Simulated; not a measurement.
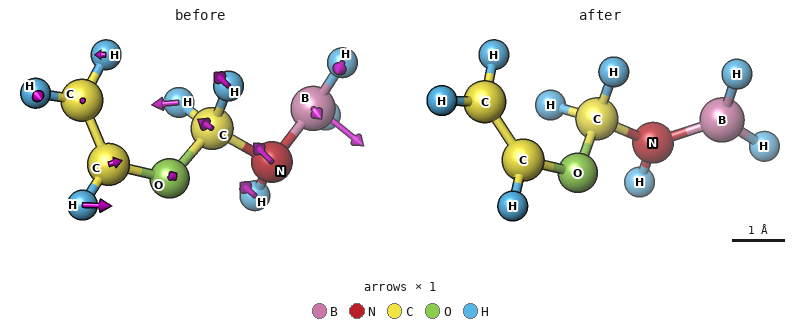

The structure of C₃H₈BNO (coarse preliminary run) before (left) and after (right) a relaxation, at one scale. The purple arrows give the displacements, at their true length.

A ball-and-stick model, seen at a tilt.

The start comes from a force field.

Theory: RKS PBE-D4/def2-SVP.

The input:
```yaml
crystal:
  periodic: [false, false, false]
  atoms:
    - {symbol: B, position_ang: [-2.347400, 1.391600, 0.254000]}
    - {symbol: N, position_ang: [-1.306900, 1.016800, -0.743900]}
    - {symbol: C, position_ang: [-0.311800, 0.238500, -0.064500]}
    - {symbol: O, position_ang: [0.805800, -0.126900, -0.988200]}
    - {symbol: C, position_ang: [1.872800, -0.900000, -0.684400]}
    - {symbol: C, position_ang: [2.133200, -1.330000, 0.558700]}
    - {symbol: H, position_ang: [-2.111500, 2.156700, 1.148900]}
    - {symbol: H, position_ang: [-3.470700, 1.087600, 0.081900]}
    - {symbol: H, position_ang: [-1.748400, 0.417100, -1.414200]}
    - {symbol: H, position_ang: [-0.724200, -0.682400, 0.415100]}
    - {symbol: H, position_ang: [0.176700, 0.850800, 0.775200]}
    - {symbol: H, position_ang: [2.589700, -1.109400, -1.444400]}
    - {symbol: H, position_ang: [2.982100, -1.896900, 0.722500]}
    - {symbol: H, position_ang: [1.447700, -1.142700, 1.412100]}
basis:
  gaussian: {orbitals: def2-SVP}
hamiltonian: {xc: pbe, dispersion: d4}
relax: {f_tol: 0.03, max_steps: 200}
```

Run as
```bash
dft run in.yaml --threads 4 --pin off --events-out ev --progress --plain --max-ram 10444MiB
```

**What changed between the two?**

H8 moves most after the best rigid fit: 1.17 Å. By element the largest moves are H 1.17 Å, N 0.73 Å, C 0.43 Å, B 0.39 Å, O 0.24 Å. Some distances before and after: B1–N2 1.490 → 1.402 Å, C3–O4 1.495 → 1.428 Å, C6–H13 1.034 → 1.098 Å, B1–H8 1.176 → 1.215 Å. Among the angles between lasting bonds that change: B1–N2–C3 107.7° → 126.4°, B1–N2–H9 106.9° → 119.9°, C3–O4–C5 126.2° → 116.9°. Over 12 accepted moves (13 points after the start) the energy falls by 136.7 kJ/mol. The largest force component goes from 3 to 0.028 eV/Å. The line search rejected the trial step at point 6 of the run, counted from 0.

Timing: the run behind this (14 atoms in its input) took 15 s of wall time on 4 threads of Intel Xeon Platinum 8488C. The host was shared, so the time is rough. The program was a development build.
